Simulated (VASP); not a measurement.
# Ag: a series in a change of volume

How do stress and energy of Ag follow a change of volume?

Method: r2SCAN; plane waves and PAW (Ag), in the first sound run; inputs show where later runs differ, in VASP 6.6.1.

### 1. Starting point

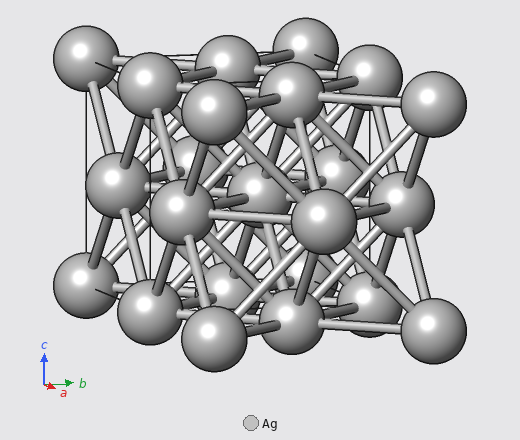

Start, viewed slightly off an axis; silver light grey. 2×1×1 cells are drawn. This picture shows the conventional cell, with its axes. Some periodic images of atoms are drawn too.

### 2. Relax the crystal, r2SCAN

The series starts from the cell that this level prefers, so that zero strain is near zero stress.

This step took 2 runs in a row; the last is shown.

Level: r2SCAN; plane waves and PAW (Ag).

The input, INCAR:

```
SYSTEM = Ag
PREC = Accurate
ENCUT = 450
EDIFF = 1E-07
NELM = 120
ISMEAR = 1
SIGMA = 0.15
LREAL = .FALSE.
ALGO = Normal
METAGGA = R2SCAN
LASPH = .TRUE.
NBANDS = 11
LORBIT = 11
LWAVE = .FALSE.
LCHARG = .FALSE.
KPAR = 8
IBRION = 2
NSW = 40
ISIF = 3
EDIFFG = -0.005
POTIM = 0.4
```

The input, POSCAR:

```
Ag
1.0
    0.0000000000      2.0532657542      2.0532657542
    2.0532657542      0.0000000000      2.0532657542
    2.0532657542      2.0532657542      0.0000000000
Ag
1
Direct
    0.0000000000      0.0000000000      0.0000000000
```

The input, KPOINTS:

```
Automatic mesh
0
Gamma
25 25 25
0 0 0
```

The projector-augmented-wave data sets are Ag (PBE family, release 64).

On the command line:

```
mpirun -np 8 vasp_std
```

Output:

```text
[banner, memory and clock lines left out]
running    8 mpi-ranks, on    1 nodes
[...]
|                                                                             |
|           W    W    AA    RRRRR   N    N  II  N    N   GGGG   !!!           |
|           W    W   A  A   R    R  NN   N  II  NN   N  G    G  !!!           |
|           W    W  A    A  R    R  N N  N  II  N N  N  G       !!!           |
|           W WW W  AAAAAA  RRRRR   N  N N  II  N  N N  G  GGG   !            |
|           WW  WW  A    A  R   R   N   NN  II  N   NN  G    G                |
|           W    W  A    A  R    R  N    N  II  N    N   GGGG   !!!           |
|                                                                             |
|     For optimal performance we recommend to set                             |
|       NCORE = 2 up to number-of-cores-per-socket                            |
|     NCORE specifies how many cores store one orbital (NPAR=cpu/NCORE).      |
|     This setting can greatly improve the performance of VASP for DFT.       |
[...]
DAV:   4    -0.213561211626E+02    0.29654E-05   -0.26831E-06 10784   0.102E-02    0.211E-03
DAV:   5    -0.213561211680E+02   -0.54704E-08   -0.37799E-07  9615   0.607E-03
   2 F= -.21356121E+02 E0= -.21356017E+02  d E =0.323925E-05
 trial-energy change:    0.000003  1 .order   -0.000001   -0.000010    0.000009
 step:   0.2865(harm=  0.5393)  dis= 0.00000  next Energy=   -21.356126 (dE=-0.141E-05)
[...]
N       E                     dE             d eps       ncg     rms          rms(c)
DAV:   1    -0.213562187503E+02   -0.97588E-04   -0.15852E-03 10700   0.432E-01    0.637E-02
DAV:   2    -0.213561227382E+02    0.96012E-04   -0.39158E-04 10769   0.183E-01    0.185E-02
DAV:   3    -0.213561241041E+02   -0.13658E-05   -0.31299E-06 11479   0.180E-02    0.134E-02
DAV:   4    -0.213561251465E+02   -0.10425E-05   -0.13976E-06 10748   0.737E-03    0.152E-03
DAV:   5    -0.213561250275E+02    0.11901E-06   -0.19768E-07  5710   0.440E-03    0.574E-04
DAV:   6    -0.213561248918E+02    0.13576E-06   -0.46701E-09  5194   0.753E-04    0.714E-05
DAV:   7    -0.213561249062E+02   -0.14453E-07   -0.48765E-10  5194   0.204E-04
   3 F= -.21356125E+02 E0= -.21356021E+02  d E =-.498925E-06
[...]
reached required accuracy - stopping structural energy minimisation
```

The job ended after 89 s (8 MPI ranks of AMD EPYC 7R43, shared host; peak memory 1.2 GiB; 9.4 min of CPU time).

Lines that name or quote the potential files are left out of all logs, and their timing lines are given in words.

Parts of OUTCAR (step 2):

```text
  Total        0.0010211      0.0010211      0.0010211      0.0000000      0.0000000      0.0000000
  in kB        0.0944670      0.0944670      0.0944670      0.0000000      0.0000000      0.0000000
  external PRESSURE =       0.0944670 kB  Pullay stress =       0.0000000 kB

 POSITION                                       TOTAL-FORCE (eV/Angst)
 -----------------------------------------------------------------------------------
      0.00000      0.00000      0.00000         0.000000      0.000000      0.000000
 -----------------------------------------------------------------------------------
    total drift:                               -0.000000     -0.000000     -0.000000

  FREE ENERGIE OF THE ION-ELECTRON SYSTEM (eV)
  ---------------------------------------------------
  free  energy   TOTEN  =       -21.3561249062 eV

  energy  without entropy=      -21.3558129427  energy(sigma->0) =      -21.35602092

 reached required accuracy - stopping structural energy minimisation

[... 3 further parts left out ...]
[key lines of the parts left out:]
E-fermi :   8.2293
```

This run gave:

| Item | Value |
| --- | --- |
| energy(sigma→0) of the program | -21.3560 eV |
| stress, compression positive | xx, yy, zz 0.01, 0.01, 0.01 GPa |
| volume | 17.318 Å³ |
| ionic steps | 3 |

### 3. Relax at fixed volume, r2SCAN

One member in full: the volume is scaled by 1.04, and the cell is held.

Level: r2SCAN; plane waves and PAW (Ag).

Edit INCAR of step 2 so:

```diff
@@ -15,7 +15,8 @@
 LCHARG = .FALSE.
-KPAR = 8
+KPAR = 2
 IBRION = 2
 NSW = 40
-ISIF = 3
-EDIFFG = -0.005
+ISIF = 2
+EDIFFG = -0.004
 POTIM = 0.4
+MAXMIX = 40
```

The input, POSCAR:

```
Ag
1.0
    0.0000000000      2.0805042076      2.0805042076
    2.0805042076      0.0000000000      2.0805042076
    2.0805042076      2.0805042076      0.0000000000
Ag
1
Direct
    0.0000000000      0.0000000000      0.0000000000
```

KPOINTS is that of step 2.

On the command line:

```
mpirun -np 2 vasp_std
```

Output:

```text
[banner, memory and clock lines left out]
running    2 mpi-ranks, on    1 nodes
[...]
[... a notice as in an earlier step ...]

 LDA part: xc-table for (None), standard interpolation
 POSCAR, INCAR and KPOINTS ok, starting setup
[...]
entering main loop
       N       E                     dE             d eps       ncg     rms          rms(c)
DAV:   1     0.258367941508E+02    0.25837E+02   -0.51561E+03 10130   0.815E+02
DAV:   2    -0.241368078934E+02   -0.49974E+02   -0.47444E+02 11228   0.190E+02
DAV:   3    -0.248295029992E+02   -0.69270E+00   -0.69228E+00 11449   0.245E+01
DAV:   4    -0.248324681154E+02   -0.29651E-02   -0.29649E-02 11164   0.163E+00
[...]
DAV:  11    -0.213481211579E+02    0.36211E-04   -0.12859E-04 10807   0.109E-01    0.122E-02
DAV:  12    -0.213481189367E+02    0.22212E-05   -0.16558E-05 11371   0.425E-02    0.227E-03
DAV:  13    -0.213481189998E+02   -0.63032E-07   -0.64637E-07 10840   0.780E-03
   1 F= -.21348119E+02 E0= -.21348008E+02  d E =-.213481E+02
[...]
reached required accuracy - stopping structural energy minimisation
```

Elapsed: 2.4 min, on 2 MPI ranks; peak memory 0.29 GiB; 3.9 min of CPU time.

OUTCAR, selected parts (step 3):

```text
  Total       -0.4014883     -0.4014883     -0.4014883     -0.0000000      0.0000000      0.0000000
  in kB      -35.7147553    -35.7147553    -35.7147553     -0.0000000      0.0000000      0.0000000
  external PRESSURE =     -35.7147553 kB  Pullay stress =       0.0000000 kB

 POSITION                                       TOTAL-FORCE (eV/Angst)
 -----------------------------------------------------------------------------------
      0.00000      0.00000      0.00000        -0.000000      0.000000     -0.000000
 -----------------------------------------------------------------------------------
    total drift:                               -0.000000     -0.000000     -0.000000

  FREE ENERGIE OF THE ION-ELECTRON SYSTEM (eV)
  ---------------------------------------------------
  free  energy   TOTEN  =       -21.3481189998 eV

  energy  without entropy=      -21.3477856071  energy(sigma->0) =      -21.34800787

[... 2 parts as in an earlier step ...]

[... 2 further parts left out ...]
[key lines of the parts left out:]
E-fermi :   7.7151
```

Read from the output:

- energy(sigma→0) of the program: -21.3480 eV
- stress, compression positive: xx, yy, zz -3.57, -3.57, -3.57 GPa
- ionic steps: 1

### 4. All members

The other members went through these steps as far as the tables show, with the same cutoff and, step by step, the same mesh; 9 runs are not shown. The session took 1.1 core hours (wall time by ranks) on a shared machine.

```csv
volume over the relaxed volume,volume (Å³/atom),pressure (GPa),energy above the unstrained row (meV/atom)
0.940,16.279,7.749,23.217
0.960,16.625,4.829,9.860
0.980,16.972,2.282,2.373
0.990,17.145,1.130,0.591
1,17.318,0.055,0.000
1.010,17.491,?,?
1.020,17.665,-1.926,2.070
1.040,18.011,-3.571,8.013
1.060,18.357,-5.045,17.333
```

### 5. Stress from the known rows

A least-squares cubic through the 8 rows shown, with u the logarithm of the volume ratio: pressure = − 286.8 u³ + 308.5 u² − 104.3 u + 0.04506 (GPa), r.m.s. residual 0.012 GPa.

For the withheld row, u = 0.009950, the fit gives -0.962 GPa.

### 6. Checking the prediction

The calculation gives -0.946 GPa, so the prediction is 0.016 GPa too low, within twice the residual of the fit.

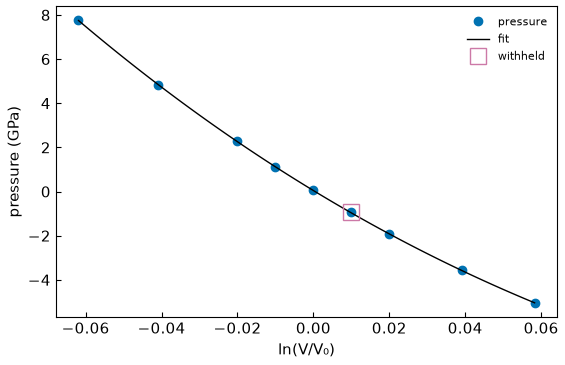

The rows, the fit and the withheld row.

A cubic of the pressure in ln(V/V₀) through all rows has the slope −B at V₀: B = 104 GPa, and its curvature gives B′ = 5.9.

### 7. What came out

```yaml
error_of_the_predicted_pressure: -0.016 GPa
bulk_modulus: 104 GPa
```

In words: These are static values: temperature and zero-point motion are left out. In a metal the slopes also depend on mesh and smearing, which were held through the series.

[Lines on the potential files, build, host, timing and source positions are cut from VASP's logs without a mark.]

[Logs are printed without paths, hosts, clocks, repeated set-up lines and the standing remarks that a program may print on its own settings, such as how far it seeks lower states.]

[Hosts, paths, dates, database ids (printed as entryN), source tags and the programs' standing remarks are cut or masked in the printed files.]

[In band tables of VASP the shares of atoms and orbitals are scaled to a sum of 1 inside the atoms' spheres.]
